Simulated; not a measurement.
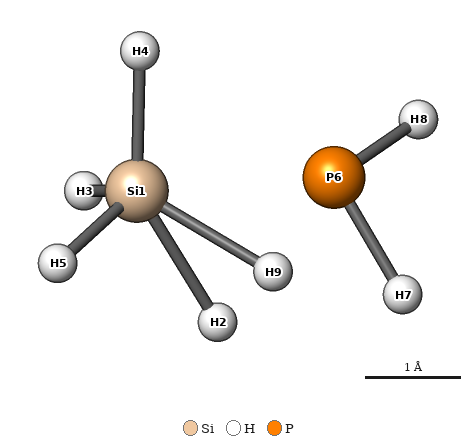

*The starting structure (ball-and-stick view, seen at a tilt; atoms are numbered from 1 in the order of the input).*

Bond lengths as drawn: H–P 1.42 to 1.43 Å and H–Si 1.48 to 1.71 Å.

Run report: SiPH7, molecular dynamics (part 1 of 3)

SiPH7, computed with RKS PBE0-D4/6-31G*.

It belongs to a series of runs on one base structure; here: dynamics from the highest image of the converged band. Figures and captions count atoms from 1; the log counts them from 0 in places.

The input:
```yaml
crystal:
  periodic: [false, false, false]
  atoms:
    - { symbol: Si, position_ang: [-0.14049, 0.115545, -0.014578] }
    - { symbol: H, position_ang: [0.023608, -1.024196, 1.250209] }
    - { symbol: H, position_ang: [1.255472, 0.510457, 0.378589] }
    - { symbol: H, position_ang: [-0.70397, 1.432525, -0.472543] }
    - { symbol: H, position_ang: [-0.172717, -0.916376, -1.071805] }
    - { symbol: P, position_ang: [-2.644587, -0.150338, 0.648109] }
    - { symbol: H, position_ang: [-2.84391, -1.310777, 1.456257] }
    - { symbol: H, position_ang: [-2.631549, 0.730696, 1.766481] }
    - { symbol: H, position_ang: [-0.966256, -0.699637, 1.192583] }
basis:
  gaussian: { orbitals: "6-31G*" }
hamiltonian:
  xc: pbe0
  dispersion: d4
md:
  timestep: 0.5
  n_steps: 200
  ensemble: nve
  temperature: 300.0
  initial_velocities: maxwell_boltzmann
  seed: 11969
```

Machine: 1 thread of Arm Neoverse V1, 24 GiB of memory available, shared host.

Run as:
```bash
dft run input.yaml --threads 1 --pin off --max-ram 2048MiB --backend cpu --events-out ev --progress --plain --runs-dir out
```

Output:
```
Engine: dft, aarch64-unknown-linux-gnu
Functional definition: PBE0
  parameter a = 0.25
  parameter kappa = 0.804
  parameter beta = 0.06672455060314922
  exchange = (1 - a)*pbe_x(kappa = kappa, mu = beta*pi^2/3) + a*exact_x
  correlation = pbe_c(beta = beta)
587 factors; integrals over basis functions are off by at most 6.5e-4 eV
mean field evaluation 1: about -17267.7352 eV, gradient 1.1e1 eV
mean field evaluation 2: about -17267.7146 eV, gradient 1.1e1 eV
mean field evaluation 4: about -17268.1959 eV, gradient 3.8e-1 eV
mean field evaluation 8: about -17268.2100 eV, gradient 1.5e-2 eV
mean field -17268.21002600 eV, -634.5950136424 hartree, gradient 2.7e-5 eV, S^2 0.000000; 0 other end points of the search recorded, 0 dependent functions left out
the calculation of the forces begins
reference -17268.21005108 eV, -634.5950145639 hartree; 18, 18 occupied and 34, 34 virtual orbitals, 587 factors
md step     0: t =     0.00 fs  T =   300.0 K  F+E_penalty+E_count = -17268.34527038 eV  E_kin = 0.271446 eV  conserved = -17268.07382439 eV  (23 SCF iters)
these checks for a lower state are left out or cut short: starts, cluster_reference, orbital_swaps, neighbouring_geometries, increment
587 factors; integrals over basis functions are off by at most 6.6e-4 eV
mean field evaluation 16: about -17268.1906 eV, gradient 6.0e-1 eV
mean field -17268.20613983 eV, -634.5948708283 hartree, gradient 2.6e-5 eV, S^2 0.000000; 0 other end points of the search recorded, 0 dependent functions left out
the calculation of the forces begins
reference -17268.20616492 eV, -634.5948717502 hartree; 18, 18 occupied and 34, 34 virtual orbitals, 587 factors
md step     1: t =     0.50 fs  T =   296.1 K  F+E_penalty+E_count = -17268.34172286 eV  E_kin = 0.267961 eV  conserved = -17268.07376207 eV  (22 SCF iters)
[... from here on the SCF iterations and repeated set-up lines of each step are left out, up to the last step ...]
md step     2: t =     1.00 fs  T =   285.2 K  F+E_penalty+E_count = -17268.33168206 eV  E_kin = 0.258044 eV  conserved = -17268.07363836 eV  (22 SCF iters)
md step     3: t =     1.50 fs  T =   269.2 K  F+E_penalty+E_count = -17268.31702480 eV  E_kin = 0.243549 eV  conserved = -17268.07347560 eV  (22 SCF iters)
md step     4: t =     2.00 fs  T =   250.9 K  F+E_penalty+E_count = -17268.30028074 eV  E_kin = 0.226984 eV  conserved = -17268.07329716 eV  (22 SCF iters)
md step     5: t =     2.50 fs  T =   233.4 K  F+E_penalty+E_count = -17268.28428632 eV  E_kin = 0.211167 eV  conserved = -17268.07311945 eV  (23 SCF iters)
md step     6: t =     3.00 fs  T =   219.9 K  F+E_penalty+E_count = -17268.27192545 eV  E_kin = 0.198977 eV  conserved = -17268.07294881 eV  (23 SCF iters)
md step     7: t =     3.50 fs  T =   213.5 K  F+E_penalty+E_count = -17268.26599687 eV  E_kin = 0.193211 eV  conserved = -17268.07278596 eV  (24 SCF iters)
md step     8: t =     4.00 fs  T =   217.2 K  F+E_penalty+E_count = -17268.26915934 eV  E_kin = 0.196526 eV  conserved = -17268.07263381 eV  (23 SCF iters)
md step     9: t =     4.50 fs  T =   233.6 K  F+E_penalty+E_count = -17268.28388444 eV  E_kin = 0.211387 eV  conserved = -17268.07249695 eV  (26 SCF iters)
md step    10: t =     5.00 fs  T =   265.3 K  F+E_penalty+E_count = -17268.31240375 eV  E_kin = 0.240020 eV  conserved = -17268.07238373 eV  (25 SCF iters)
md step    11: t =     5.50 fs  T =   314.2 K  F+E_penalty+E_count = -17268.35660200 eV  E_kin = 0.284281 eV  conserved = -17268.07232097 eV  (25 SCF iters)
md step    12: t =     6.00 fs  T =   381.6 K  F+E_penalty+E_count = -17268.41763521 eV  E_kin = 0.345238 eV  conserved = -17268.07239672 eV  (26 SCF iters)
md step    13: t =     6.50 fs  T =   466.3 K  F+E_penalty+E_count = -17268.49461421 eV  E_kin = 0.421936 eV  conserved = -17268.07267850 eV  (26 SCF iters, 3 dispersion substeps)
md step    14: t =     7.00 fs  T =   563.0 K  F+E_penalty+E_count = -17268.58271612 eV  E_kin = 0.509454 eV  conserved = -17268.07326250 eV  (26 SCF iters, 3 dispersion substeps)
md step    15: t =     7.50 fs  T =   666.7 K  F+E_penalty+E_count = -17268.67780243 eV  E_kin = 0.603262 eV  conserved = -17268.07454060 eV  (26 SCF iters, 3 dispersion substeps)
md step    16: t =     8.00 fs  T =   760.5 K  F+E_penalty+E_count = -17268.76478855 eV  E_kin = 0.688105 eV  conserved = -17268.07668322 eV  (26 SCF iters, 3 dispersion substeps)
md step    17: t =     8.50 fs  T =   814.8 K  F+E_penalty+E_count = -17268.81586116 eV  E_kin = 0.737290 eV  conserved = -17268.07857113 eV  (26 SCF iters, 3 dispersion substeps)
md step    18: t =     9.00 fs  T =   814.2 K  F+E_penalty+E_count = -17268.81419386 eV  E_kin = 0.736715 eV  conserved = -17268.07747851 eV  (23 SCF iters, 3 dispersion substeps)
md step    19: t =     9.50 fs  T =   793.8 K  F+E_penalty+E_count = -17268.79015234 eV  E_kin = 0.718213 eV  conserved = -17268.07193884 eV  (25 SCF iters, 3 dispersion substeps)
md step    20: t =    10.00 fs  T =   843.5 K  F+E_penalty+E_count = -17268.83112091 eV  E_kin = 0.763202 eV  conserved = -17268.06791897 eV  (26 SCF iters, 3 dispersion substeps)
md step    21: t =    10.50 fs  T =  1018.6 K  F+E_penalty+E_count = -17268.99360943 eV  E_kin = 0.921640 eV  conserved = -17268.07196975 eV  (27 SCF iters, 3 dispersion substeps)
md step    22: t =    11.00 fs  T =  1261.4 K  F+E_penalty+E_count = -17269.21971150 eV  E_kin = 1.141329 eV  conserved = -17268.07838244 eV  (27 SCF iters, 3 dispersion substeps)
md step    23: t =    11.50 fs  T =  1470.7 K  F+E_penalty+E_count = -17269.41101234 eV  E_kin = 1.330723 eV  conserved = -17268.08028885 eV  (27 SCF iters, 3 dispersion substeps)
md step    24: t =    12.00 fs  T =  1601.9 K  F+E_penalty+E_count = -17269.52790207 eV  E_kin = 1.449393 eV  conserved = -17268.07850957 eV  (27 SCF iters, 3 dispersion substeps)
md step    25: t =    12.50 fs  T =  1672.6 K  F+E_penalty+E_count = -17269.58935288 eV  E_kin = 1.513412 eV  conserved = -17268.07594113 eV  (27 SCF iters, 3 dispersion substeps)
md step    26: t =    13.00 fs  T =  1723.4 K  F+E_penalty+E_count = -17269.63356549 eV  E_kin = 1.559386 eV  conserved = -17268.07417916 eV  (27 SCF iters, 3 dispersion substeps)
md step    27: t =    13.50 fs  T =  1781.5 K  F+E_penalty+E_count = -17269.68508253 eV  E_kin = 1.611959 eV  conserved = -17268.07312395 eV  (27 SCF iters, 3 dispersion substeps)
md step    28: t =    14.00 fs  T =  1861.2 K  F+E_penalty+E_count = -17269.75635597 eV  E_kin = 1.684008 eV  conserved = -17268.07234770 eV  (26 SCF iters, 3 dispersion substeps)
md step    29: t =    14.50 fs  T =  1976.0 K  F+E_penalty+E_count = -17269.86022840 eV  E_kin = 1.787922 eV  conserved = -17268.07230592 eV  (26 SCF iters, 3 dispersion substeps)
md step    30: t =    15.00 fs  T =  2126.3 K  F+E_penalty+E_count = -17269.99715395 eV  E_kin = 1.923958 eV  conserved = -17268.07319590 eV  (26 SCF iters, 3 dispersion substeps)
md step    31: t =    15.50 fs  T =  2296.0 K  F+E_penalty+E_count = -17270.15208698 eV  E_kin = 2.077492 eV  conserved = -17268.07459496 eV  (25 SCF iters, 3 dispersion substeps)
md step    32: t =    16.00 fs  T =  2467.1 K  F+E_penalty+E_count = -17270.30966877 eV  E_kin = 2.232259 eV  conserved = -17268.07741017 eV  (27 SCF iters, 3 dispersion substeps)
md step    33: t =    16.50 fs  T =  2595.5 K  F+E_penalty+E_count = -17270.42957484 eV  E_kin = 2.348479 eV  conserved = -17268.08109574 eV  (26 SCF iters, 3 dispersion substeps)
md step    34: t =    17.00 fs  T =  2628.7 K  F+E_penalty+E_count = -17270.46077399 eV  E_kin = 2.378497 eV  conserved = -17268.08227708 eV  (26 SCF iters, 3 dispersion substeps)
md step    35: t =    17.50 fs  T =  2568.9 K  F+E_penalty+E_count = -17270.40085927 eV  E_kin = 2.324395 eV  conserved = -17268.07646467 eV  (25 SCF iters, 3 dispersion substeps)
md step    36: t =    18.00 fs  T =  2519.9 K  F+E_penalty+E_count = -17270.34787607 eV  E_kin = 2.280100 eV  conserved = -17268.06777624 eV  (22 SCF iters, 3 dispersion substeps)
md step    37: t =    18.50 fs  T =  2603.9 K  F+E_penalty+E_count = -17270.42567821 eV  E_kin = 2.356046 eV  conserved = -17268.06963266 eV  (26 SCF iters, 3 dispersion substeps)
md step    38: t =    19.00 fs  T =  2795.9 K  F+E_penalty+E_count = -17270.60866684 eV  E_kin = 2.529815 eV  conserved = -17268.07885213 eV  (26 SCF iters, 3 dispersion substeps)
md step    39: t =    19.50 fs  T =  2960.7 K  F+E_penalty+E_count = -17270.76143564 eV  E_kin = 2.678873 eV  conserved = -17268.08256264 eV  (26 SCF iters, 3 dispersion substeps)
md step    40: t =    20.00 fs  T =  3021.3 K  F+E_penalty+E_count = -17270.81400593 eV  E_kin = 2.733777 eV  conserved = -17268.08022914 eV  (26 SCF iters, 3 dispersion substeps)
md step    41: t =    20.50 fs  T =  2997.5 K  F+E_penalty+E_count = -17270.78872946 eV  E_kin = 2.712208 eV  conserved = -17268.07652149 eV  (26 SCF iters, 3 dispersion substeps)
md step    42: t =    21.00 fs  T =  2945.7 K  F+E_penalty+E_count = -17270.73946137 eV  E_kin = 2.665373 eV  conserved = -17268.07408833 eV  (26 SCF iters, 3 dispersion substeps)
md step    43: t =    21.50 fs  T =  2904.3 K  F+E_penalty+E_count = -17270.70043390 eV  E_kin = 2.627897 eV  conserved = -17268.07253705 eV  (27 SCF iters, 3 dispersion substeps)
md step    44: t =    22.00 fs  T =  2895.6 K  F+E_penalty+E_count = -17270.69181836 eV  E_kin = 2.620006 eV  conserved = -17268.07181213 eV  (27 SCF iters, 3 dispersion substeps)
md step    45: t =    22.50 fs  T =  2934.2 K  F+E_penalty+E_count = -17270.72700897 eV  E_kin = 2.654931 eV  conserved = -17268.07207783 eV  (27 SCF iters, 3 dispersion substeps)
md step    46: t =    23.00 fs  T =  3014.3 K  F+E_penalty+E_count = -17270.80074108 eV  E_kin = 2.727415 eV  conserved = -17268.07332590 eV  (26 SCF iters, 3 dispersion substeps)
md step    47: t =    23.50 fs  T =  3115.7 K  F+E_penalty+E_count = -17270.89444617 eV  E_kin = 2.819163 eV  conserved = -17268.07528268 eV  (26 SCF iters, 3 dispersion substeps)
md step    48: t =    24.00 fs  T =  3208.2 K  F+E_penalty+E_count = -17270.98157760 eV  E_kin = 2.902816 eV  conserved = -17268.07876203 eV  (26 SCF iters, 3 dispersion substeps)
md step    49: t =    24.50 fs  T =  3236.0 K  F+E_penalty+E_count = -17271.01011576 eV  E_kin = 2.928039 eV  conserved = -17268.08207659 eV  (25 SCF iters, 3 dispersion substeps)
md step    50: t =    25.00 fs  T =  3158.8 K  F+E_penalty+E_count = -17270.93907985 eV  E_kin = 2.858108 eV  conserved = -17268.08097226 eV  (26 SCF iters, 3 dispersion substeps)
md step    51: t =    25.50 fs  T =  3015.4 K  F+E_penalty+E_count = -17270.80108246 eV  E_kin = 2.728435 eV  conserved = -17268.07264721 eV  (26 SCF iters, 3 dispersion substeps)
md step    52: t =    26.00 fs  T =  2937.5 K  F+E_penalty+E_count = -17270.72448401 eV  E_kin = 2.657905 eV  conserved = -17268.06657938 eV  (26 SCF iters, 3 dispersion substeps)
md step    53: t =    26.50 fs  T =  3006.8 K  F+E_penalty+E_count = -17270.79351787 eV  E_kin = 2.720646 eV  conserved = -17268.07287158 eV  (23 SCF iters, 3 dispersion substeps)
md step    54: t =    27.00 fs  T =  3138.3 K  F+E_penalty+E_count = -17270.92064250 eV  E_kin = 2.839602 eV  conserved = -17268.08104056 eV  (30 SCF iters, 3 dispersion substeps)
md step    55: t =    27.50 fs  T =  3201.9 K  F+E_penalty+E_count = -17270.97911901 eV  E_kin = 2.897176 eV  conserved = -17268.08194252 eV  (29 SCF iters, 3 dispersion substeps)
md step    56: t =    28.00 fs  T =  3161.6 K  F+E_penalty+E_count = -17270.93921795 eV  E_kin = 2.860691 eV  conserved = -17268.07852701 eV  (28 SCF iters, 3 dispersion substeps)
md step    57: t =    28.50 fs  T =  3059.4 K  F+E_penalty+E_count = -17270.84314897 eV  E_kin = 2.768175 eV  conserved = -17268.07497397 eV  (29 SCF iters, 3 dispersion substeps)
md step    58: t =    29.00 fs  T =  2951.2 K  F+E_penalty+E_count = -17270.74311823 eV  E_kin = 2.670306 eV  conserved = -17268.07281258 eV  (29 SCF iters, 3 dispersion substeps)
md step    59: t =    29.50 fs  T =  2871.9 K  F+E_penalty+E_count = -17270.67012544 eV  E_kin = 2.598592 eV  conserved = -17268.07153302 eV  (30 SCF iters, 3 dispersion substeps)
md step    60: t =    30.00 fs  T =  2843.7 K  F+E_penalty+E_count = -17270.64429980 eV  E_kin = 2.573037 eV  conserved = -17268.07126230 eV  (21 SCF iters, 3 dispersion substeps)
md step    61: t =    30.50 fs  T =  2872.1 K  F+E_penalty+E_count = -17270.67074093 eV  E_kin = 2.598757 eV  conserved = -17268.07198393 eV  (22 SCF iters, 3 dispersion substeps)
md step    62: t =    31.00 fs  T =  2943.9 K  F+E_penalty+E_count = -17270.73735099 eV  E_kin = 2.663682 eV  conserved = -17268.07366874 eV  (29 SCF iters, 3 dispersion substeps)
md step    63: t =    31.50 fs  T =  3031.9 K  F+E_penalty+E_count = -17270.81997086 eV  E_kin = 2.743355 eV  conserved = -17268.07661563 eV  (29 SCF iters, 3 dispersion substeps)
md step    64: t =    32.00 fs  T =  3088.5 K  F+E_penalty+E_count = -17270.87496870 eV  E_kin = 2.794497 eV  conserved = -17268.08047172 eV  (29 SCF iters, 3 dispersion substeps)
md step    65: t =    32.50 fs  T =  3057.9 K  F+E_penalty+E_count = -17270.84907765 eV  E_kin = 2.766820 eV  conserved = -17268.08225732 eV  (29 SCF iters, 3 dispersion substeps)
md step    66: t =    33.00 fs  T =  2932.1 K  F+E_penalty+E_count = -17270.73023161 eV  E_kin = 2.652985 eV  conserved = -17268.07724675 eV  (29 SCF iters, 3 dispersion substeps)
md step    67: t =    33.50 fs  T =  2805.1 K  F+E_penalty+E_count = -17270.60620419 eV  E_kin = 2.538126 eV  conserved = -17268.06807816 eV  (29 SCF iters, 3 dispersion substeps)
md step    68: t =    34.00 fs  T =  2807.6 K  F+E_penalty+E_count = -17270.60894897 eV  E_kin = 2.540411 eV  conserved = -17268.06853796 eV  (22 SCF iters, 3 dispersion substeps)
md step    69: t =    34.50 fs  T =  2933.4 K  F+E_penalty+E_count = -17270.73207599 eV  E_kin = 2.654162 eV  conserved = -17268.07791440 eV  (29 SCF iters, 3 dispersion substeps)
md step    70: t =    35.00 fs  T =  3047.2 K  F+E_penalty+E_count = -17270.83969055 eV  E_kin = 2.757152 eV  conserved = -17268.08253832 eV  (24 SCF iters, 3 dispersion substeps)
md step    71: t =    35.50 fs  T =  3059.7 K  F+E_penalty+E_count = -17270.84905157 eV  E_kin = 2.768511 eV  conserved = -17268.08054016 eV  (29 SCF iters, 3 dispersion substeps)
md step    72: t =    36.00 fs  T =  2983.1 K  F+E_penalty+E_count = -17270.77583168 eV  E_kin = 2.699149 eV  conserved = -17268.07668268 eV  (29 SCF iters, 3 dispersion substeps)
md step    73: t =    36.50 fs  T =  2873.0 K  F+E_penalty+E_count = -17270.67329207 eV  E_kin = 2.599551 eV  conserved = -17268.07374133 eV  (25 SCF iters, 3 dispersion substeps)
md step    74: t =    37.00 fs  T =  2777.5 K  F+E_penalty+E_count = -17270.58519283 eV  E_kin = 2.513151 eV  conserved = -17268.07204137 eV  (25 SCF iters, 3 dispersion substeps)
md step    75: t =    37.50 fs  T =  2725.2 K  F+E_penalty+E_count = -17270.53718682 eV  E_kin = 2.465818 eV  conserved = -17268.07136930 eV  (21 SCF iters, 3 dispersion substeps)
md step    76: t =    38.00 fs  T =  2728.6 K  F+E_penalty+E_count = -17270.54060301 eV  E_kin = 2.468920 eV  conserved = -17268.07168341 eV  (21 SCF iters, 3 dispersion substeps)
md step    77: t =    38.50 fs  T =  2781.8 K  F+E_penalty+E_count = -17270.59008934 eV  E_kin = 2.517064 eV  conserved = -17268.07302575 eV  (25 SCF iters, 3 dispersion substeps)
md step    78: t =    39.00 fs  T =  2861.6 K  F+E_penalty+E_count = -17270.66479414 eV  E_kin = 2.589261 eV  conserved = -17268.07553301 eV  (25 SCF iters, 3 dispersion substeps)
md step    79: t =    39.50 fs  T =  2926.2 K  F+E_penalty+E_count = -17270.72698537 eV  E_kin = 2.647686 eV  conserved = -17268.07929932 eV  (24 SCF iters, 3 dispersion substeps)
md step    80: t =    40.00 fs  T =  2917.7 K  F+E_penalty+E_count = -17270.72242704 eV  E_kin = 2.639976 eV  conserved = -17268.08245075 eV  (25 SCF iters, 3 dispersion substeps)
md step    81: t =    40.50 fs  T =  2801.4 K  F+E_penalty+E_count = -17270.61520277 eV  E_kin = 2.534763 eV  conserved = -17268.08043993 eV  (25 SCF iters, 3 dispersion substeps)
md step    82: t =    41.00 fs  T =  2630.6 K  F+E_penalty+E_count = -17270.45168317 eV  E_kin = 2.380235 eV  conserved = -17268.07144860 eV  (25 SCF iters, 3 dispersion substeps)
md step    83: t =    41.50 fs  T =  2543.2 K  F+E_penalty+E_count = -17270.36780724 eV  E_kin = 2.301101 eV  conserved = -17268.06670628 eV  (26 SCF iters, 3 dispersion substeps)
md step    84: t =    42.00 fs  T =  2602.6 K  F+E_penalty+E_count = -17270.42914146 eV  E_kin = 2.354929 eV  conserved = -17268.07421292 eV  (25 SCF iters, 3 dispersion substeps)
md step    85: t =    42.50 fs  T =  2706.6 K  F+E_penalty+E_count = -17270.53063981 eV  E_kin = 2.449016 eV  conserved = -17268.08162422 eV  (25 SCF iters, 3 dispersion substeps)
md step    86: t =    43.00 fs  T =  2732.8 K  F+E_penalty+E_count = -17270.55420774 eV  E_kin = 2.472651 eV  conserved = -17268.08155720 eV  (25 SCF iters, 3 dispersion substeps)
md step    87: t =    43.50 fs  T =  2659.8 K  F+E_penalty+E_count = -17270.48446369 eV  E_kin = 2.406640 eV  conserved = -17268.07782375 eV  (25 SCF iters, 3 dispersion substeps)
md step    88: t =    44.00 fs  T =  2536.1 K  F+E_penalty+E_count = -17270.36898322 eV  E_kin = 2.294692 eV  conserved = -17268.07429156 eV  (25 SCF iters, 3 dispersion substeps)
md step    89: t =    44.50 fs  T =  2417.7 K  F+E_penalty+E_count = -17270.25971149 eV  E_kin = 2.187599 eV  conserved = -17268.07211238 eV  (25 SCF iters, 3 dispersion substeps)
md step    90: t =    45.00 fs  T =  2341.7 K  F+E_penalty+E_count = -17270.18988004 eV  E_kin = 2.118827 eV  conserved = -17268.07105325 eV  (21 SCF iters, 3 dispersion substeps)
md step    91: t =    45.50 fs  T =  2327.1 K  F+E_penalty+E_count = -17270.17658791 eV  E_kin = 2.105587 eV  conserved = -17268.07100072 eV  (20 SCF iters, 3 dispersion substeps)
md step    92: t =    46.00 fs  T =  2374.9 K  F+E_penalty+E_count = -17270.22078528 eV  E_kin = 2.148838 eV  conserved = -17268.07194720 eV  (24 SCF iters, 3 dispersion substeps)
md step    93: t =    46.50 fs  T =  2468.1 K  F+E_penalty+E_count = -17270.30723698 eV  E_kin = 2.233231 eV  conserved = -17268.07400554 eV  (25 SCF iters, 3 dispersion substeps)
md step    94: t =    47.00 fs  T =  2571.9 K  F+E_penalty+E_count = -17270.40457163 eV  E_kin = 2.327149 eV  conserved = -17268.07742253 eV  (24 SCF iters, 3 dispersion substeps)
md step    95: t =    47.50 fs  T =  2631.8 K  F+E_penalty+E_count = -17270.46245307 eV  E_kin = 2.381265 eV  conserved = -17268.08118762 eV  (25 SCF iters, 3 dispersion substeps)
md step    96: t =    48.00 fs  T =  2598.0 K  F+E_penalty+E_count = -17270.43237164 eV  E_kin = 2.350756 eV  conserved = -17268.08161544 eV  (25 SCF iters, 3 dispersion substeps)
md step    97: t =    48.50 fs  T =  2486.4 K  F+E_penalty+E_count = -17270.32431518 eV  E_kin = 2.249725 eV  conserved = -17268.07459037 eV  (25 SCF iters, 3 dispersion substeps)
md step    98: t =    49.00 fs  T =  2415.4 K  F+E_penalty+E_count = -17270.25205341 eV  E_kin = 2.185520 eV  conserved = -17268.06653391 eV  (25 SCF iters, 3 dispersion substeps)
md step    99: t =    49.50 fs  T =  2496.2 K  F+E_penalty+E_count = -17270.32903750 eV  E_kin = 2.258597 eV  conserved = -17268.07044092 eV  (21 SCF iters, 3 dispersion substeps)
md step   100: t =    50.00 fs  T =  2676.6 K  F+E_penalty+E_count = -17270.50151832 eV  E_kin = 2.421878 eV  conserved = -17268.07964038 eV  (25 SCF iters, 3 dispersion substeps)
md step   101: t =    50.50 fs  T =  2817.8 K  F+E_penalty+E_count = -17270.63182165 eV  E_kin = 2.549637 eV  conserved = -17268.08218441 eV  (24 SCF iters, 3 dispersion substeps)
```

Timing: the PBE0-D4/6-31G* dynamics run behind this (9 atoms in its input) needed 6.4 min of wall time on one thread of Arm Neoverse V1. The machine was shared, so the time is rough. The program was a development build.
